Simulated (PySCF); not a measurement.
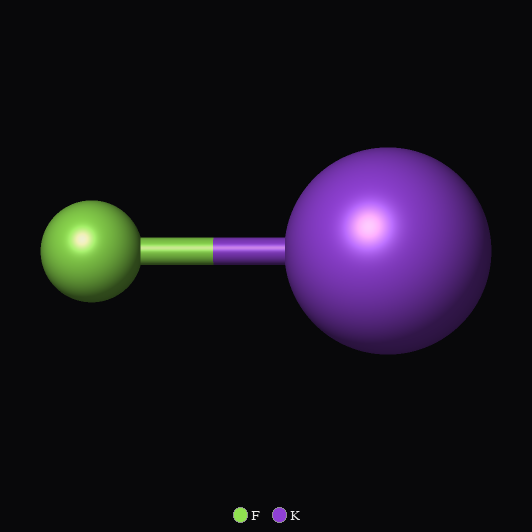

Every bond is drawn as one stick, whatever its order.

Computed geometry: PBE0-D3(BJ)/def2-SVP optimisation. No frequency run is at hand to confirm it as a minimum.

**Count the atoms of each element.**

KF, 2 atoms: 1 potassium and 1 fluorine.

**What is the point group of this geometry?**

C∞v.

**Count the bonded pairs by element.**

1 F–K.

**Give a SMILES string for it.**

[F][K]

The PBE0-D3(BJ)/def2-SVP geometry optimisation behind this (2 atoms in its input) needed 5.4 s of wall time on one thread (processor not recorded).
